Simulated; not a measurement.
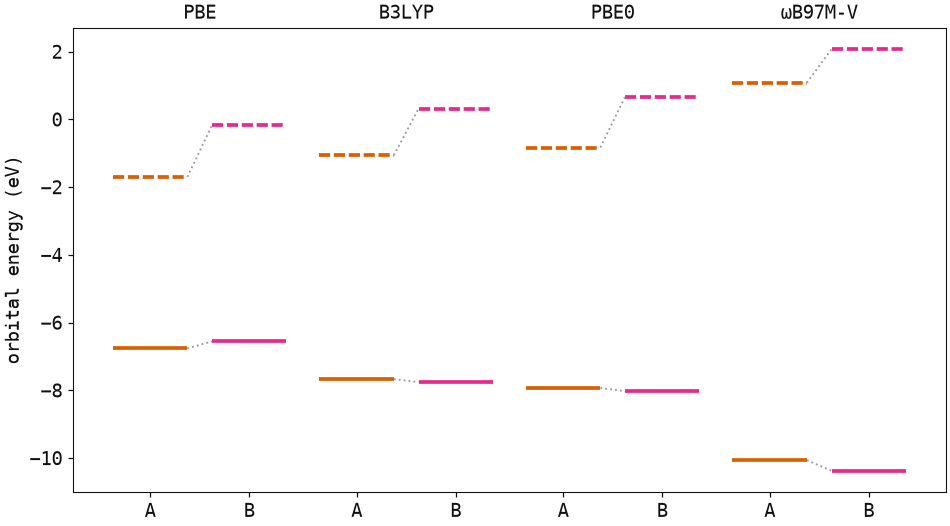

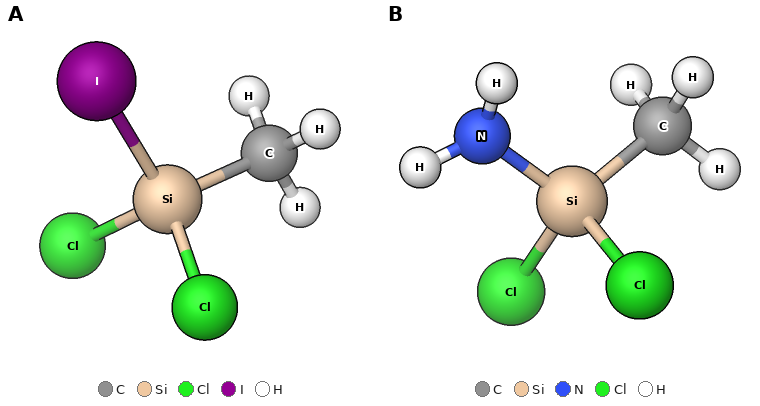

One change: A, CH₃Cl₂ISi (SMILES C[Si](Cl)(Cl)I), becomes B, CH₅Cl₂NSi (SMILES C[Si](N)(Cl)Cl). I on Si is replaced by NH₂. HOMO (solid) and LUMO (dashed) computed in def2-TZVPP at PBE0-D4/def2-TZVP geometries, both minima by their frequencies, gas phase. Empty levels above zero depend strongly on the basis.

Q: What does the change do to HOMO and LUMO?

A: PBE: the HOMO rises by 0.21 eV, the LUMO rises by 1.53 eV, and the separation goes from 5.06 to 6.38 eV. B3LYP: the HOMO falls by 0.09 eV, the LUMO rises by 1.38 eV, and the separation goes from 6.60 to 8.08 eV. PBE0: the HOMO falls by 0.09 eV, the LUMO rises by 1.50 eV, and the separation goes from 7.10 to 8.69 eV. ωB97M-V: the HOMO falls by 0.31 eV, the LUMO rises by 1.00 eV, and the separation goes from 11.15 to 12.46 eV.

Q: Do the functionals agree on the effect?

A: Not on every direction; the HOMO shift lies between −0.31 and 0.21 eV and the LUMO shift between 1.00 and 1.53 eV, while the separations themselves differ by up to 6.1 eV between functionals.

Known limits of this run: core potentials past krypton; spin-orbit coupling is left out, and with I it can shift these values.
